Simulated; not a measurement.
**FH5O2W: molecular dynamics**

Purpose: to follow the molecule's vibrations and see whether its bonds hold. The start is relaxed first. Runs: 166 steps of 1 fs under a Nosé-Hoover thermostat at 500 K; 166 steps of 1 fs under a Langevin thermostat at 500 K; 166 steps of 0.25 fs under a Nosé-Hoover thermostat at 300 K.

Method: RKS B3LYP-D4/def2-SVP.

**1. The starting structure**

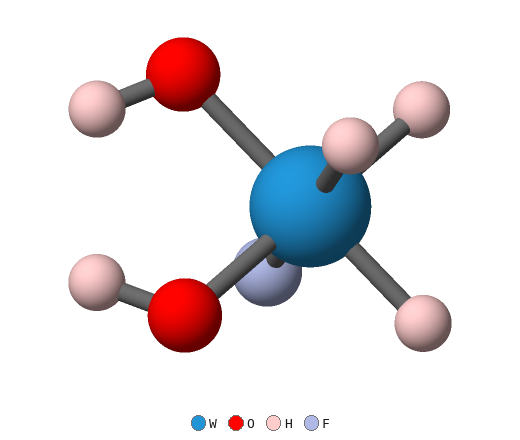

Start, viewed from a chosen angle; tungsten blue, oxygen red, hydrogen pink, fluorine light blue.

Coordinates:

```xyz
9

W     0.0000    0.0000    0.0000
O     0.0000    0.0000    1.9400
H    -0.9095   -0.2814    2.2771
H     1.7200    0.0000    0.0000
H     0.0000    1.7200    0.0000
O    -1.9400    0.0000    0.0000
H    -2.2771   -0.1263    0.9437
F     0.0000   -1.8500    0.0000
H     0.0000    0.0000   -1.7200
```

**2. Relaxing the start**

input.yaml reads:

```yaml
crystal:
  periodic: [false, false, false]
  atoms:
    - { symbol: W, position_ang: [0.0, 0.0, 0.0] }
    - { symbol: O, position_ang: [0.0, 0.0, 1.94] }
    - { symbol: H, position_ang: [-0.9095, -0.2814, 2.2771] }
    - { symbol: H, position_ang: [1.72, 0.0, 0.0] }
    - { symbol: H, position_ang: [0.0, 1.72, 0.0] }
    - { symbol: O, position_ang: [-1.94, 0.0, 0.0] }
    - { symbol: H, position_ang: [-2.2771, -0.1263, 0.9437] }
    - { symbol: F, position_ang: [0.0, -1.85, 0.0] }
    - { symbol: H, position_ang: [0.0, 0.0, -1.72] }
basis:
  gaussian: { orbitals: def2-SVP }
hamiltonian:
  xc: b3lyp
  dispersion: d4
relax:
  f_tol: 0.02
  max_steps: 40
output:
  orbitals: {}
```

Launch:

```bash
dft run input.yaml --threads 2 --pin off --max-ram 3072MiB --backend cpu --events-out ev --progress --plain --runs-dir out
```

The program printed (excerpt; [...] marks lines left out):

```text
Warning: RAYON_NUM_THREADS=2 ignored (pool sized by the plan → 2); use --threads N
[...]
Functional definition: B3LYP
[...]
1051 factors; integrals over basis functions are off by at most 2.2e-4 eV
[...]
mean field -8711.49836050 eV, -320.1416598829 hartree, gradient 7.2e-5 eV, S^2 0.000000; 0 other end points of the search recorded, 0 dependent functions left out
[...]
reference -8711.49867177 eV, -320.1416713218 hartree; 22, 22 occupied and 77, 77 virtual orbitals, 1051 factors
relax step   1: F+E_penalty+E_count = -8711.77585922 eV  Δ(F+E_penalty+E_count) = +0.000e0 eV  max|allowed force component| = 2.108e0 eV/Å  Δτ_max = 0.0000 Å  (33 SCF iters, accepted)
[...]
relax step   5: F+E_penalty+E_count = -8714.21024650 eV  Δ(F+E_penalty+E_count) = -4.096e-1 eV  max|allowed force component| = 1.519e0 eV/Å  Δτ_max = 0.1935 Å  (41 SCF iters, accepted)
[...]
relax step   9: F+E_penalty+E_count = -8715.10772765 eV  Δ(F+E_penalty+E_count) = -1.375e-1 eV  max|allowed force component| = 2.446e0 eV/Å  Δτ_max = 0.1949 Å  (38 SCF iters, accepted)
[...]
relax step  13: F+E_penalty+E_count = -8715.34539978 eV  Δ(F+E_penalty+E_count) = +9.927e-2 eV  max|allowed force component| = 9.957e-1 eV/Å  Δτ_max = 0.1864 Å  (36 SCF iters, rejected (line search))
[...]
relax step  16: F+E_penalty+E_count = -8715.47043866 eV  Δ(F+E_penalty+E_count) = -5.032e-3 eV  max|allowed force component| = 5.824e-2 eV/Å  Δτ_max = 0.0277 Å  (33 SCF iters, accepted)
[...]
relax step  17: F+E_penalty+E_count = -8715.47090598 eV  Δ(F+E_penalty+E_count) = -4.673e-4 eV  max|allowed force component| = 1.952e-2 eV/Å  Δτ_max = 0.0097 Å  (34 SCF iters, accepted)
1050 factors; integrals over basis functions are off by at most 5.0e-4 eV
[...]
mean field -8715.20288189 eV, -320.2777985329 hartree, gradient 1.4e-5 eV, S^2 0.000000; 1 other end points of the search recorded, 0 dependent functions left out
[...]
reference -8715.20318565 eV, -320.2778096959 hartree; 22, 22 occupied and 77, 77 virtual orbitals, 1050 factors
Total energy: -8715.47120974 eV, -320.2876593995 hartree
Atom 0 at    -0.219595    -0.254027     0.236735 Å, force     0.005583     0.006505    -0.003414 eV/Å
Atom 1 at     0.449132    -0.135693     2.029338 Å, force    -0.019524    -0.015700     0.004706 eV/Å
Atom 2 at    -0.060771    -0.724899     2.618183 Å, force     0.017153     0.010641    -0.011086 eV/Å
Atom 3 at     0.958947     0.940189     0.252060 Å, force    -0.002297    -0.001093     0.004734 eV/Å
Atom 4 at    -0.515287     1.144924    -0.657919 Å, force     0.002656    -0.007832    -0.002660 eV/Å
Atom 5 at    -2.100716    -0.042036     0.376454 Å, force    -0.019167     0.018607    -0.009166 eV/Å
Atom 6 at    -2.650457     0.680934     0.049007 Å, force     0.013406    -0.014742     0.011730 eV/Å
Atom 7 at    -0.012523    -2.048667    -0.325961 Å, force     0.001131    -0.000861     0.006999 eV/Å
Atom 8 at     0.744672    -0.098425    -1.137096 Å, force     0.001059     0.004476    -0.001842 eV/Å
Dipole moment:    -0.498351     0.124126     0.235516 e Å
```

Run time: 54 s. Hardware: 2 threads of Arm Neoverse V2, shared host; peak memory 0.21 GiB.

The steps of the relaxation:

| step | energy from step 1 (eV) | largest force component (eV/Å) |
| --- | --- | --- |
| 1 | 0.0000 | 2.1084 |
| 2 | -0.8867 | 1.2099 |
| 3 | -1.4979 | 1.5076 |
| 4 | -2.0248 | 1.1551 |
| 5 | -2.4344 | 1.5187 |
| 6 | -2.7273 | 1.7953 |
| 7 | -2.9319 | 1.8762 |
| 8 | -3.1943 | 1.1794 |
| 9 | -3.3319 | 2.4464 |
| 10 | -3.5318 | 1.4336 |
| 11 | -3.6369 | 0.5129 |
| 12 | -3.6688 | 0.3113 |
| 13x | -3.5695 | 0.9957 |
| 14 | -3.6895 | 0.1833 |
| 15x | -3.6614 | 0.6343 |
| 16 | -3.6946 | 0.0582 |
| 17 | -3.6950 | 0.0195 |

Step 1 is the start. 2 steps were tried and not accepted (marked x).

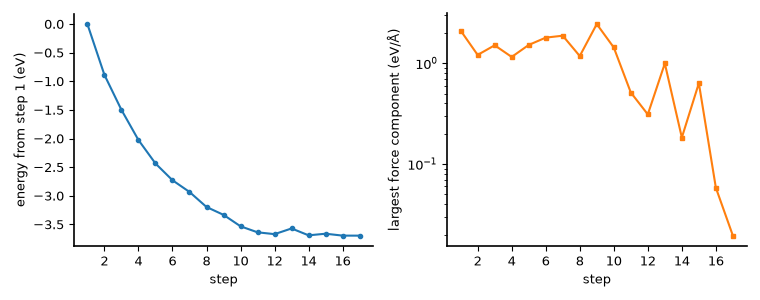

How energy and force went from step to step.

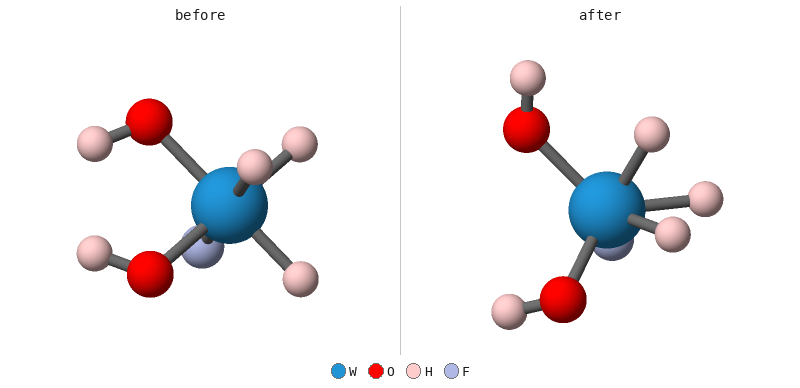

Before and after, at one scale.

After: Bond lengths: W1–O2 1.917 Å, O2–H3 0.977 Å, W1–H4 1.678 Å, W1–H5 1.687 Å, W1–O6 1.898 Å, O6–H7 0.965 Å, W1–F8 1.892 Å, W1–H9 1.686 Å. Angles (14 of 17 angles, heavy atoms first): O2–W1–O6 105.7°, O2–W1–F8 107.4°, O6–W1–F8 103.7°, W1–O2–H3 110.1°, O2–W1–H4 72.7°, O2–W1–H5 120.4°, O2–W1–H9 123.8°, H4–W1–O6 128.0°, H4–W1–F8 126.9°, H5–W1–O6 76.9°, H5–W1–F8 130.4°, O6–W1–H9 128.1°, F8–W1–H9 77.4°, W1–O6–H7 128.5°.

**3. Run 1**

166 steps of 1 fs under a Nosé-Hoover thermostat at 500 K, from the relaxed start.

input.yaml reads:

```yaml
crystal:
  periodic: [false, false, false]
  atoms:
    - { symbol: W, position_ang: [-0.219595, -0.254027, 0.236735] }
    - { symbol: O, position_ang: [0.449132, -0.135693, 2.029338] }
    - { symbol: H, position_ang: [-0.060771, -0.724899, 2.618183] }
    - { symbol: H, position_ang: [0.958947, 0.940189, 0.25206] }
    - { symbol: H, position_ang: [-0.515287, 1.144924, -0.657919] }
    - { symbol: O, position_ang: [-2.100716, -0.042036, 0.376454] }
    - { symbol: H, position_ang: [-2.650457, 0.680934, 0.049007] }
    - { symbol: F, position_ang: [-0.012523, -2.048667, -0.325961] }
    - { symbol: H, position_ang: [0.744672, -0.098425, -1.137096] }
basis:
  gaussian: { orbitals: def2-SVP }
hamiltonian:
  xc: b3lyp
  dispersion: d4
md:
  timestep: 1.0
  n_steps: 166
  ensemble: nvt_nose_hoover
  temperature: 500.0
  initial_velocities: maxwell_boltzmann
  seed: 591637
  nose_hoover: { tau: 3.0, chain_length: 1 }
```

Launch:

```bash
dft run input.yaml --threads 2 --pin off --max-ram 3072MiB --backend cpu --events-out ev --progress --plain --runs-dir out
```

The program printed (excerpt; [...] marks lines left out):

```text
Warning: RAYON_NUM_THREADS=2 ignored (pool sized by the plan → 2); use --threads N
[...]
[... 1 set-up line as earlier in the session ...]
[...]
1049 factors; integrals over basis functions are off by at most 5.1e-4 eV
[...]
mean field -8715.20287741 eV, -320.2777983680 hartree, gradient 2.6e-5 eV, S^2 0.000000; 0 other end points of the search recorded, 0 dependent functions left out
[...]
reference -8715.20317984 eV, -320.2778094822 hartree; 22, 22 occupied and 77, 77 virtual orbitals, 1049 factors
md step     0: t =     0.00 fs  T =   500.0 K  F+E_penalty+E_count = -8715.47090149 eV  E_kin = 0.452410 eV  conserved = -8715.01849150 eV  (29 SCF iters)
[...]
md step    20: t =    20.00 fs  T =   197.7 K  F+E_penalty+E_count = -8714.83882905 eV  E_kin = 0.178888 eV  conserved = -8715.00376571 eV  (32 SCF iters, 25 dispersion substeps)
[...]
md step    40: t =    40.00 fs  T =  1055.1 K  F+E_penalty+E_count = -8715.04876480 eV  E_kin = 0.954691 eV  conserved = -8715.01647322 eV  (33 SCF iters, 25 dispersion substeps)
[...]
md step    60: t =    60.00 fs  T =   208.4 K  F+E_penalty+E_count = -8715.08967022 eV  E_kin = 0.188598 eV  conserved = -8715.00565517 eV  (33 SCF iters, 29 dispersion substeps)
[...]
md step    80: t =    80.00 fs  T =   703.3 K  F+E_penalty+E_count = -8715.07080657 eV  E_kin = 0.636389 eV  conserved = -8715.01308720 eV  (33 SCF iters, 29 dispersion substeps)
md step    81: t =    81.00 fs  T =   833.5 K  F+E_penalty+E_count = -8715.07770725 eV  E_kin = 0.754183 eV  conserved = -8715.01430860 eV  (33 SCF iters, 29 dispersion substeps)
```

**4. More of the same log: dynamics from the start**

The log, continued (excerpt; [...] marks lines left out):

```text
md step    82: t =    82.00 fs  T =   702.3 K  F+E_penalty+E_count = -8714.92728194 eV  E_kin = 0.635433 eV  conserved = -8715.00323307 eV  (33 SCF iters, 29 dispersion substeps)
[...]
md step   103: t =   103.00 fs  T =   484.5 K  F+E_penalty+E_count = -8715.22216919 eV  E_kin = 0.438345 eV  conserved = -8715.01365059 eV  (33 SCF iters, 27 dispersion substeps)
[...]
md step   124: t =   124.00 fs  T =   536.1 K  F+E_penalty+E_count = -8714.59093010 eV  E_kin = 0.485097 eV  conserved = -8714.99453473 eV  (33 SCF iters, 27 dispersion substeps)
[...]
md step   145: t =   145.00 fs  T =   518.5 K  F+E_penalty+E_count = -8714.84390624 eV  E_kin = 0.469192 eV  conserved = -8714.99771036 eV  (33 SCF iters, 25 dispersion substeps)
[...]
Total energy: -8715.09919395 eV, -320.2739880712 hartree
Atom 0 at    -0.219835    -0.250430     0.237693 Å, force    -1.546109     1.951054     1.219003 eV/Å
Atom 1 at     0.536235    -0.184769     2.021377 Å, force    -2.055819    -0.600689     0.357564 eV/Å
Atom 2 at    -0.203302    -0.634119     2.565622 Å, force     1.604712     0.673084    -0.610347 eV/Å
Atom 3 at     0.903302     1.034714     0.147870 Å, force    -0.105054    -0.470282     0.294694 eV/Å
Atom 4 at    -0.652365     1.165073    -0.772749 Å, force     0.575014    -0.930400     0.600038 eV/Å
Atom 5 at    -2.123960    -0.065199     0.335960 Å, force     0.189320    -0.024066     0.274534 eV/Å
Atom 6 at    -2.651005     0.683420     0.024692 Å, force     0.091239    -0.147570    -0.044696 eV/Å
Atom 7 at    -0.046022    -2.032476    -0.285904 Å, force     0.179471    -0.590145    -0.219482 eV/Å
Atom 8 at     0.742084    -0.120881    -1.001897 Å, force     1.067227     0.139013    -1.871309 eV/Å
Dipole moment:    -0.480855     0.134962     0.221119 e Å
```

It took 7.5 min on 2 threads of Arm Neoverse V2, shared host; peak memory 0.21 GiB.

**5. Frames and traces**

The trajectory, every 12 steps (energies from step 0):

| time (fs) | T (K) | potential energy change (meV/atom) | conserved energy change (meV/atom) |
| --- | --- | --- | --- |
| 0.0 | 500 | 0.0 | 0.00 |
| 12.0 | 400 | 87.4 | 2.03 |
| 24.0 | 637 | 42.3 | 0.80 |
| 36.0 | 309 | 83.2 | 1.29 |
| 48.0 | 519 | 40.0 | 1.07 |
| 60.0 | 208 | 42.4 | 1.43 |
| 72.0 | 884 | 50.2 | 0.58 |
| 84.0 | 427 | 81.4 | 2.10 |
| 96.0 | 787 | 37.7 | 1.31 |
| 108.0 | 409 | 39.6 | 1.22 |
| 120.0 | 541 | 41.5 | 0.45 |
| 132.0 | 249 | 58.3 | 1.12 |
| 144.0 | 603 | 65.8 | 1.30 |
| 156.0 | 639 | 41.0 | 0.85 |
| 166.0 | 535 | 41.3 | 1.42 |

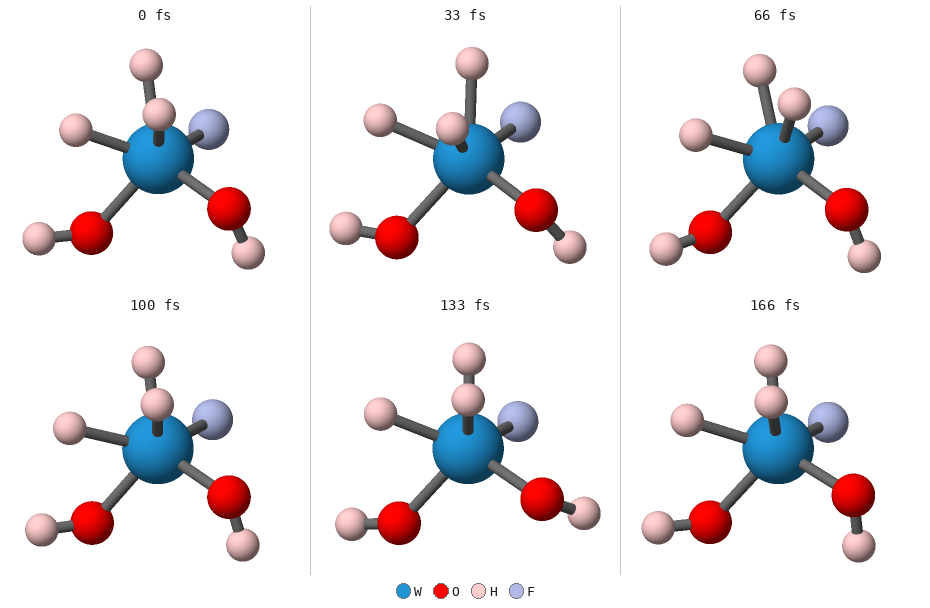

Six frames of the run, seen from a chosen angle. Sticks join atoms within a bonding distance in each frame.

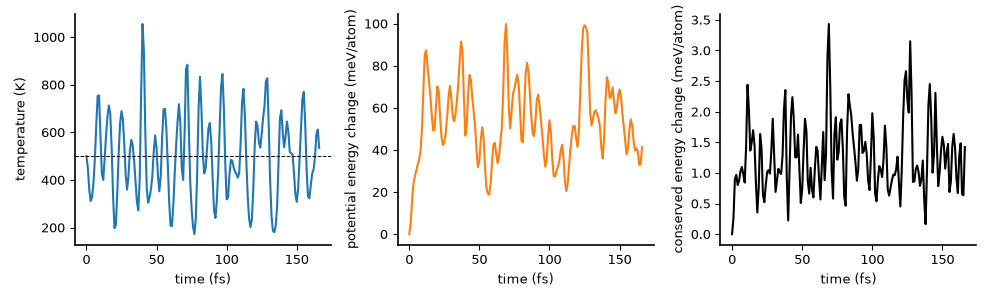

Time series of the run, each on its own scale. The dashed line is the set temperature.

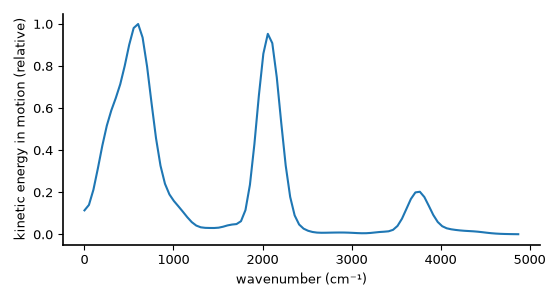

Power spectrum of the mass-weighted velocities; a run of 166 fs resolves no finer than about 400 cm⁻¹.

Maxima of the velocity power spectrum (cm⁻¹, relative height; resolution about 400 cm⁻¹): 600 (100), 2060 (95).

**6. Frames from the trajectory**

Positions (Å) and forces (eV/Å):

```xyz
9
time_fs=21.0 T=212 dE=0.6109
W    -0.228   -0.273    0.237   -0.115    3.014    1.440
O     0.425   -0.080    2.041    0.701    1.313   -1.142
H     0.208   -0.841    2.549   -0.615   -1.445    1.124
H     0.758    1.125    0.238   -0.127   -0.351    0.370
H    -0.361    0.961   -1.011   -0.527   -0.721    0.809
O    -2.050    0.091    0.443   -1.282   -0.399   -0.491
H    -2.726    0.216   -0.240    0.027    0.399    0.155
F     0.029   -1.992   -0.376    0.227   -1.739   -0.378
H     0.904   -0.058   -0.819    1.712   -0.070   -1.887
9
time_fs=42.0 T=600 dE=0.6030
W    -0.224   -0.265    0.245   -0.427   -2.935   -1.341
O     0.434   -0.054    2.026   -1.156   -1.652    1.238
H    -0.045   -0.782    2.596    1.180    1.621   -1.213
H     0.670    1.125    0.287    0.375    0.161    0.014
H    -0.578    0.908   -0.782   -0.066    1.188   -0.794
O    -2.142    0.107    0.437    1.413   -0.352   -0.185
H    -2.576    0.839   -0.030    0.041   -0.231    0.097
F     0.085   -2.146   -0.441   -0.386    2.401    1.063
H     0.934   -0.029   -1.113   -0.973   -0.201    1.121
9
time_fs=62.0 T=297 dE=0.3440
W    -0.233   -0.276    0.236    2.227    1.419   -0.322
O     0.433   -0.066    2.022   -0.412   -0.692    0.945
H    -0.053   -0.576    2.727    0.324    0.425   -0.834
H     1.080    0.740    0.264   -0.018    0.289   -0.219
H    -0.468    1.207   -0.452    0.147    0.528   -0.446
O    -2.055    0.057    0.398   -1.446    0.425    0.236
H    -2.489    0.929    0.358    0.076   -0.462   -0.084
F     0.074   -1.989   -0.360   -0.044   -1.913   -0.507
H     0.728   -0.081   -1.298   -0.855   -0.019    1.231
9
time_fs=83.0 T=512 dE=0.6889
W    -0.222   -0.255    0.231   -1.984   -0.352    2.733
O     0.446   -0.145    2.046    2.105    0.983   -2.102
H    -0.278   -0.416    2.562   -1.880   -0.841    1.674
H     1.301    0.497    0.066   -0.345    0.096    0.120
H    -0.254    1.422   -0.410   -0.299   -1.165    0.407
O    -2.120   -0.012    0.397    1.222   -0.326   -0.054
H    -2.804    0.650    0.321   -0.264    0.548   -0.121
F     0.036   -2.069   -0.314   -0.179    0.711   -0.010
H     0.324   -0.064   -1.200    1.623    0.347   -2.649
9
time_fs=104.0 T=481 dE=0.2466
W    -0.221   -0.245    0.236    0.665   -0.733   -1.557
O     0.450   -0.172    1.987   -0.397   -0.440    1.996
H    -0.042   -0.681    2.708    0.687    0.642   -1.319
H     0.845    1.060    0.244    0.084   -0.293    0.103
H    -0.645    1.216   -0.620    0.489   -0.626    0.161
O    -2.083   -0.052    0.384   -0.976    0.390   -0.067
H    -2.552    0.750    0.094    0.043   -0.476    0.167
F    -0.016   -2.119   -0.306   -0.090    1.583    0.321
H     0.866   -0.071   -1.095   -0.505   -0.046    0.194
9
time_fs=124.0 T=536 dE=0.8800
W    -0.218   -0.256    0.232    0.473    1.052    1.249
O     0.482   -0.143    2.074   -0.709   -2.384   -0.696
H     0.325   -1.121    2.373    0.258    2.191   -0.187
H     0.820    1.034    0.310    0.261    0.505   -0.229
H    -0.497    0.851   -0.858   -0.297    1.786   -1.077
O    -2.122   -0.046    0.370    1.009   -0.258    0.177
H    -2.766    0.493   -0.097   -0.033    0.202   -0.188
F    -0.058   -1.977   -0.279    0.492   -2.992   -0.771
H     1.029   -0.167   -1.245   -1.453   -0.103    1.720
9
time_fs=145.0 T=519 dE=0.6270
W    -0.224   -0.241    0.245    2.013   -1.047   -3.261
O     0.491   -0.178    1.986    0.988    2.485   -1.229
H     0.339   -0.810    2.636   -0.806   -2.306    1.964
H     0.891    1.042    0.287   -0.097   -0.209    0.019
H    -0.356    1.111   -0.803   -0.566   -0.402    0.444
O    -2.089   -0.040    0.360   -0.716    0.110   -0.652
H    -2.627    0.162   -0.435    0.124    0.146    0.663
F    -0.048   -2.118   -0.321   -0.094    1.660    0.519
H     0.843   -0.068   -1.252   -0.847   -0.437    1.533
9
time_fs=166.0 T=535 dE=0.3720
W    -0.220   -0.250    0.238   -1.546    1.951    1.219
O     0.536   -0.185    2.021   -2.056   -0.601    0.358
H    -0.203   -0.634    2.566    1.605    0.673   -0.610
H     0.903    1.035    0.148   -0.105   -0.470    0.295
H    -0.652    1.165   -0.773    0.575   -0.930    0.600
O    -2.124   -0.065    0.336    0.189   -0.024    0.275
H    -2.651    0.683    0.025    0.091   -0.148   -0.045
F    -0.046   -2.033   -0.286    0.179   -0.590   -0.220
H     0.742   -0.121   -1.002    1.067    0.139   -1.871
```

On run 1: Against a set 500 K the second half averages 499 K with a spread of 163 K. A thermostat time of 3 fs is as short as the fastest vibrations or shorter, so the thermostat can drive swings of its own. The conserved energy strays from its start by at most 3.43 meV/atom, 6.8 % of the mean kinetic energy, which is poor: the step of 1 fs is too long for the fastest motion. The bonds all hold.

**7. Run 2**

166 steps of 1 fs under a Langevin thermostat at 500 K, starting from the last frame of an earlier run, with new velocities.

input.yaml reads:

```yaml
crystal:
  periodic: [false, false, false]
  atoms:
    - { symbol: W, position_ang: [-0.219835, -0.25043, 0.237693] }
    - { symbol: O, position_ang: [0.536235, -0.184769, 2.021377] }
    - { symbol: H, position_ang: [-0.203302, -0.634119, 2.565622] }
    - { symbol: H, position_ang: [0.903302, 1.034714, 0.14787] }
    - { symbol: H, position_ang: [-0.652365, 1.165073, -0.772749] }
    - { symbol: O, position_ang: [-2.12396, -0.065199, 0.33596] }
    - { symbol: H, position_ang: [-2.651005, 0.68342, 0.024692] }
    - { symbol: F, position_ang: [-0.046022, -2.032476, -0.285904] }
    - { symbol: H, position_ang: [0.742084, -0.120881, -1.001897] }
basis:
  gaussian: { orbitals: def2-SVP }
hamiltonian:
  xc: b3lyp
  dispersion: d4
md:
  timestep: 1.0
  n_steps: 166
  ensemble: nvt_langevin
  temperature: 500.0
  initial_velocities: maxwell_boltzmann
  seed: 857456
  friction: 0.01
```

Launch:

```bash
dft run input.yaml --threads 2 --pin off --max-ram 3072MiB --backend cpu --events-out ev --progress --plain --runs-dir out
```

The program printed (excerpt; [...] marks lines left out):

```text
Warning: RAYON_NUM_THREADS=2 ignored (pool sized by the plan → 2); use --threads N
[...]
[... 1 set-up line as earlier in the session ...]
[...]
1049 factors; integrals over basis functions are off by at most 3.2e-4 eV
[...]
mean field -8714.83104513 eV, -320.2641337837 hartree, gradient 2.2e-5 eV, S^2 0.000000; 0 other end points of the search recorded, 0 dependent functions left out
[...]
reference -8714.83134802 eV, -320.2641449148 hartree; 22, 22 occupied and 77, 77 virtual orbitals, 1049 factors
md step     0: t =     0.00 fs  T =   444.4 K  F+E_penalty+E_count = -8715.09889778 eV  E_kin = 0.517040 eV  (29 SCF iters)
[...]
md step    21: t =    21.00 fs  T =   498.7 K  F+E_penalty+E_count = -8715.24870499 eV  E_kin = 0.580127 eV  (32 SCF iters, 25 dispersion substeps)
[...]
md step    42: t =    42.00 fs  T =   374.8 K  F+E_penalty+E_count = -8715.11048778 eV  E_kin = 0.435970 eV  (33 SCF iters, 25 dispersion substeps)
[...]
md step    63: t =    63.00 fs  T =   290.9 K  F+E_penalty+E_count = -8714.71758147 eV  E_kin = 0.338448 eV  (33 SCF iters, 25 dispersion substeps)
[...]
md step    82: t =    82.00 fs  T =   565.2 K  F+E_penalty+E_count = -8714.98579247 eV  E_kin = 0.657565 eV  (32 SCF iters, 23 dispersion substeps)
md step    83: t =    83.00 fs  T =   602.1 K  F+E_penalty+E_count = -8715.06134431 eV  E_kin = 0.700491 eV  (33 SCF iters, 23 dispersion substeps)
```

(Continued in part 2 of 2.)
